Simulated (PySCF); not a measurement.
**C3H4Cl2Se: runs on many settings**

Which settings matter for C3H4Cl2Se (`C[C@@H](Cl)C(Cl)=[Se]`)?

Programs: PySCF 2.14.0, with density-fitted response routines of our own. Each step states its level of theory. These are calculated values for one molecule in the gas phase, unless marked as measured. Atoms are numbered from 0 throughout.

1 further run of the same task is left out (it didn't finish).

## 1. The molecule as given

10 atoms, charge 0, multiplicity 1; geometry from: GFN2-xTB.

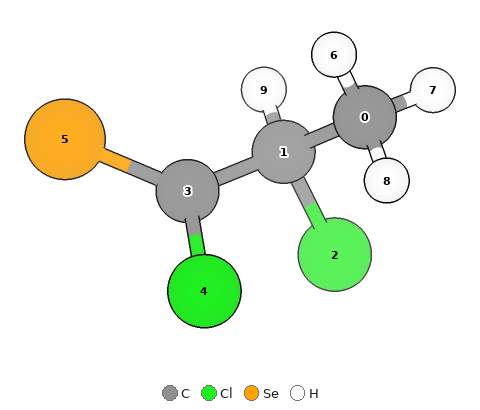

As it starts; carbon grey, chlorine green, selenium orange, hydrogen white, atoms numbered.

## 2. Nuclear shieldings: PBE0/pcSseg-1

What the job is given:

```
{"job": {"kind": "nmr", "xc": "PBE0", "basis": "pcSseg-1"}, "charge": 0, "multiplicity": 1}
C     -1.112450    -0.123233    -0.488198
C      0.060834    -0.340511     0.451672
Cl     0.739858    -1.994310     0.197625
C      1.173247     0.631858     0.251544
Cl     1.823099     0.673370    -1.323686
Se     1.789358     1.663288     1.535012
H     -1.527013     0.869328    -0.322010
H     -1.882953    -0.864779    -0.295779
H     -0.794511    -0.206222    -1.524186
H     -0.260588    -0.304136     1.495477
```

Level: GIAO PBE0/pcSseg-1 NMR shielding, non-relativistic, gas phase.

Run with:

```console
$ OMP_NUM_THREADS=1 python probes_run.py task.json out
```

The driver reads the jobs from task.json and runs them one after another.

The program printed:

```text
coarse grid: 45392 points
cycle   1  E = -3437.5542321985  dE = -2.525e-01  |g| = 7.657e-01  |ddm| = 3.226e+00
cycle   2  E = -3437.3819577178  dE =  1.723e-01  |g| = 9.879e-01  |ddm| = 1.321e+00
cycle   3  E = -3437.5700563759  dE = -1.881e-01  |g| = 4.436e-01  |ddm| = 1.285e+00
cycle   4  E = -3437.6175072909  dE = -4.745e-02  |g| = 9.247e-02  |ddm| = 5.060e-01
cycle   5  E = -3437.6192048954  dE = -1.698e-03  |g| = 2.259e-02  |ddm| = 1.287e-01
cycle   6  E = -3437.6193505354  dE = -1.456e-04  |g| = 6.106e-03  |ddm| = 3.982e-02
cycle   7  E = -3437.6193611135  dE = -1.058e-05  |g| = 1.578e-03  |ddm| = 8.312e-03
cycle   8  E = -3437.6193617558  dE = -6.423e-07  |g| = 2.882e-04  |ddm| = 1.827e-03
final grid: 91680 points
cycle   9  E = -3437.6193551196  dE =  8.424e-09  |g| = 4.793e-04  |ddm| = 1.472e-03
cycle  10  E = -3437.6193549005  dE =  2.190e-07  |g| = 1.032e-03  |ddm| = 1.432e-03
cycle  11  E = -3437.6193551732  dE = -2.727e-07  |g| = 1.233e-04  |ddm| = 1.065e-03
cycle  12  E = -3437.6193551773  dE = -4.050e-09  |g| = 1.327e-05  |ddm| = 1.376e-04
cycle  13  E = -3437.6193551773  dE = -3.274e-11  |g| = 4.323e-06  |ddm| = 1.727e-05
converged SCF energy = -3437.6193551773

GIAO shielding tensors (ppm)
atom      isotropic    diamagn.    paramagn.     s11        s22        s33       span
  0 C      160.611     246.331     -85.719    146.242    150.920    184.672     38.430
  1 C      111.268     242.798    -131.531    102.031    106.443    125.329     23.298
  2 Cl     684.124    1145.871    -461.748    479.280    545.581   1027.511    548.231
  3 C      -75.474     256.269    -331.743   -305.384     -1.693     80.656    386.040
  4 Cl     379.672    1145.278    -765.606   -186.435    592.081    733.368    919.803
  5 Se    -697.281    2995.513   -3692.793  -3293.304   -252.013   1453.475   4746.779
  6 H       30.107      28.630       1.477     25.909     27.402     37.008     11.098
  7 H       29.872      28.325       1.547     25.816     27.632     36.167     10.352
  8 H       29.550      28.250       1.299     25.776     29.597     33.276      7.501
  9 H       26.278      29.219      -2.941     22.987     24.641     31.205      8.218
```

It took 17 s on 1 thread of Arm Neoverse V2, shared host; peak memory 0.77 GiB.

Shifts follow as δ = σ(reference) − σ, with reference shieldings (ppm) from runs at the same level and on the same kind of geometry: ¹H TMS 31.72, ¹³C TMS 186.9, ⁷⁷Se Me2Se 1758, ³⁵Cl HCl 950. The references are single molecules in the gas phase. Atoms listed in one row are averaged.

```csv
atoms,environment,σ (ppm),δ (ppm)
C3,carbon double-bonded to a heavier main-group atom,-75.5,262.4
C1,sp3 CH bonded to Cl,111.3,75.7
C0,methyl carbon,160.6,26.3
H9,hydrogen on an sp3 CH bonded to Cl,26.28,5.44
"H6, H7, H8",hydrogen on a methyl carbon,29.84,1.87
Cl4,chlorine bonded to C,380,570
Cl2,chlorine bonded to C,684,266
Se5,selenium bonded to C,-697,2456
```

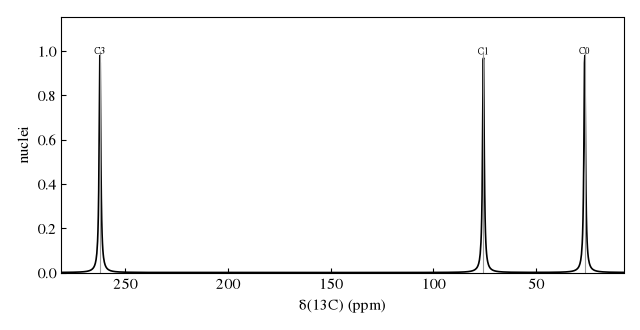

¹³C lines at the computed shifts, without couplings. Lines are broadened to a width of 0.94 ppm (Lorentzian).

Charges from the same density, by scheme (e):

```csv
atoms,Mulliken,IAO,Hirshfeld,ESP fit
C0,-0.18,-0.42,-0.13,-0.43
C1,-0.21,-0.09,0.00,0.26
Cl2,-0.08,-0.10,-0.06,-0.13
C3,-0.28,-0.15,0.02,-0.22
Cl4,0.05,0.05,0.03,0.04
Se5,0.11,0.04,-0.05,0.00
```

Hirshfeld charges:

```csv
atom,value (e)
C0,-0.13
C1,0.00
Cl2,-0.06
C3,0.02
Cl4,0.03
Se5,-0.05
H6,0.05
H7,0.05
H8,0.03
H9,0.05
```

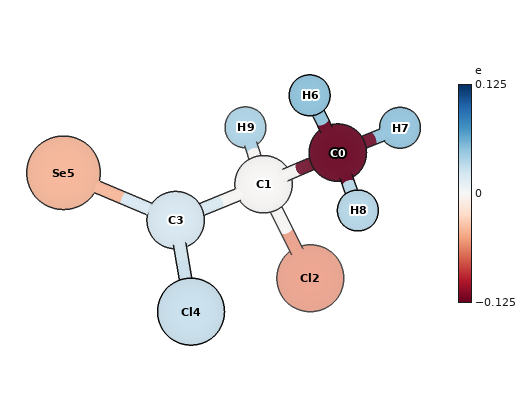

Hirshfeld charges, as colours on the atoms.

Mayer bond orders: C0–C1 0.99, C1–Cl2 1.01, C1–C3 0.91, C3–Cl4 1.09, C3–Se5 1.80.

## 3. TDDFT and polarisability: PBE0/def2-SVPD

Settings changed since step 2:

```diff
@@ -1,2 +1,2 @@
-{"job": {"kind": "nmr", "xc": "PBE0", "basis": "pcSseg-1"}, "charge": 0, "multiplicity": 1}
+{"job": {"kind": "uv", "xc": "PBE0", "basis": "def2-SVPD", "nstates": 6, "ntriplets": 2}, "charge": 0, "multiplicity": 1}
 C     -1.112450    -0.123233    -0.488198
```

Level: TDDFT PBE0/def2-SVPD, vertical, gas phase, core orbitals frozen in the response.

The program printed:

```text
coarse grid: 45392 points
cycle   1  E = -3437.2274042177  dE = -1.784e-01  |g| = 4.522e-01  |ddm| = 4.617e+00
cycle   2  E = -3437.0186829700  dE =  2.087e-01  |g| = 1.002e+00  |ddm| = 2.337e+00
cycle   3  E = -3437.2809882946  dE = -2.623e-01  |g| = 1.325e-01  |ddm| = 1.630e+00
cycle   4  E = -3437.2845766294  dE = -3.588e-03  |g| = 4.719e-02  |ddm| = 2.352e-01
cycle   5  E = -3437.2852130917  dE = -6.365e-04  |g| = 1.210e-02  |ddm| = 1.038e-01
cycle   6  E = -3437.2852599940  dE = -4.690e-05  |g| = 3.095e-03  |ddm| = 2.978e-02
cycle   7  E = -3437.2852623330  dE = -2.339e-06  |g| = 7.348e-04  |ddm| = 5.624e-03
final grid: 91680 points
cycle   8  E = -3437.2852269250  dE =  3.177e-07  |g| = 1.349e-03  |ddm| = 7.903e-03
cycle   9  E = -3437.2852245219  dE =  2.403e-06  |g| = 3.203e-03  |ddm| = 6.686e-03
cycle  10  E = -3437.2852274519  dE = -2.930e-06  |g| = 2.531e-04  |ddm| = 4.734e-03
cycle  11  E = -3437.2852274689  dE = -1.701e-08  |g| = 3.037e-05  |ddm| = 5.070e-04
cycle  12  E = -3437.2852274691  dE = -2.015e-10  |g| = 8.868e-06  |ddm| = 5.024e-05
converged SCF energy = -3437.2852274691

Static polarisability (au): isotropic 95.033, principal 77.614 88.159 119.325

Singlet excitations
state   eV       nm        f      main configurations
  1   2.0919    592.7   0.00015   H->L 1.00
  2   4.4510    278.6   0.02806   H-2->L 0.70, H-1->L 0.20
  3   4.5655    271.6   0.10860   H-1->L 0.58, H-3->L 0.23
  4   4.6630    265.9   0.05328   H-3->L 0.65, H-2->L 0.18, H-1->L 0.12
  5   4.9329    251.3   0.00231   H-4->L 0.88
  6   5.8414    212.3   0.08898   H->L+1 0.66, H->L+3 0.20

Triplet excitations (Tamm-Dancoff, eV): 1.6404 2.3769
```

Wall time 19 s (1 thread of Arm Neoverse V2, shared host); peak memory 0.84 GiB.

The orbitals next to the gap, with their largest atomic shares:

```csv
orbital,eV,atoms
HOMO−3,-9.03,"Cl2 74 %, C1 8 %, Cl4 7 %"
HOMO−2,-8.90,"Cl2 71 %, C1 10 %, Cl4 6 %"
HOMO−1,-8.13,"Se5 45 %, C3 26 %, Cl4 22 %"
HOMO,-6.87,"Se5 76 %, C3 11 %, Cl4 7 %"
LUMO,-3.17,"Se5 40 %, C3 36 %, Cl4 10 %"
LUMO+1,0.10,"Cl4 46 %, Se5 19 %, C3 18 %"
LUMO+2,0.30,"Cl2 38 %, C1 19 %, Se5 18 %"
```

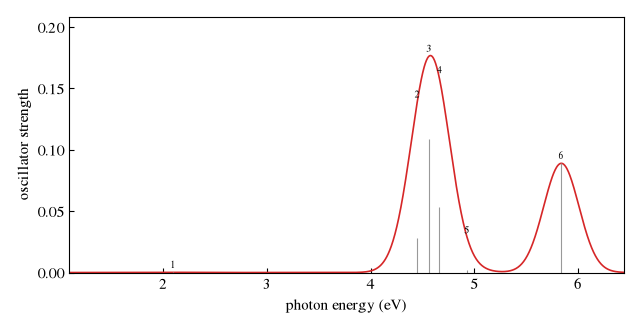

Absorption spectrum from the 6 singlet states computed; above the last one it falls off for lack of states. Lines are broadened to a width of 0.40 eV (Gaussian).

Ground-state properties from the same run:

```csv
property,computed
dipole moment (D),2.00
polarisability (Å³),14.08
HOMO–LUMO gap (eV),3.70
−ε(HOMO) (eV),6.87
```

## 4. Shielding tensors: PBE0/pcSseg-1

Settings changed since step 3:

```diff
@@ -1,2 +1,2 @@
-{"job": {"kind": "uv", "xc": "PBE0", "basis": "def2-SVPD", "nstates": 6, "ntriplets": 2}, "charge": 0, "multiplicity": 1}
+{"job": {"kind": "nmr", "xc": "PBE0", "basis": "pcSseg-1", "pop": true, "scf": {"level_shift": 0.1, "aux": "def2-universal-jkfit"}}, "charge": 0, "multiplicity": 1}
 C     -1.112450    -0.123233    -0.488198
```

With the program's defaults for keys left out, this is: GIAO PBE0/pcSseg-1 NMR shielding, non-relativistic, gas phase.

The program printed:

```text
final grid: 91680 points
cycle   1  E = -3437.5050371000  dE = -2.033e-01  |g| = 8.434e-01  |ddm| = 3.129e+00
cycle   2  E = -3437.3333779693  dE =  1.717e-01  |g| = 1.104e+00  |ddm| = 1.596e+00
cycle   3  E = -3437.6171725357  dE = -2.838e-01  |g| = 1.597e-01  |ddm| = 9.559e-01
cycle   4  E = -3437.6191187795  dE = -1.946e-03  |g| = 4.799e-02  |ddm| = 1.253e-01
cycle   5  E = -3437.6193650433  dE = -2.463e-04  |g| = 5.388e-03  |ddm| = 3.965e-02
cycle   6  E = -3437.6193725389  dE = -7.496e-06  |g| = 2.003e-03  |ddm| = 9.937e-03
cycle   7  E = -3437.6193736894  dE = -1.150e-06  |g| = 5.849e-04  |ddm| = 3.369e-03
cycle   8  E = -3437.6193738160  dE = -1.266e-07  |g| = 1.791e-04  |ddm| = 1.285e-03
cycle   9  E = -3437.6193738334  dE = -1.739e-08  |g| = 7.077e-05  |ddm| = 5.292e-04
cycle  10  E = -3437.6193738381  dE = -4.747e-09  |g| = 2.500e-05  |ddm| = 2.425e-04
cycle  11  E = -3437.6193738398  dE = -1.618e-09  |g| = 1.402e-05  |ddm| = 1.393e-04
cycle  12  E = -3437.6193738403  dE = -5.293e-10  |g| = 1.002e-05  |ddm| = 7.684e-05
level shift removed, Fock matrix diagonalised once more
converged SCF energy = -3437.6193738403

GIAO shielding tensors (ppm)
atom      isotropic    diamagn.    paramagn.     s11        s22        s33       span
  0 C      160.612     246.331     -85.719    146.243    150.921    184.673     38.430
  1 C      111.269     242.798    -131.530    102.032    106.444    125.329     23.297
  2 Cl     684.127    1145.871    -461.744    479.287    545.583   1027.512    548.225
  3 C      -75.474     256.269    -331.742   -305.383     -1.696     80.657    386.040
  4 Cl     379.680    1145.278    -765.598   -186.416    592.094    733.363    919.779
  5 Se    -697.209    2995.513   -3692.722  -3293.130   -251.992   1453.493   4746.623
  6 H       30.107      28.630       1.477     25.909     27.402     37.008     11.099
  7 H       29.872      28.325       1.547     25.816     27.632     36.168     10.352
  8 H       29.550      28.250       1.299     25.776     29.597     33.277      7.501
  9 H       26.278      29.219      -2.941     22.987     24.641     31.205      8.218
```

It took 16 s on 1 thread of Arm Neoverse V2, shared host; peak memory 0.79 GiB.

This run: δ C3 262.4, C1 75.7, C0 26.3, Cl4 570, H9 5.44, H6 1.87 ppm (means over like atoms).

[end of part 1 of 2]
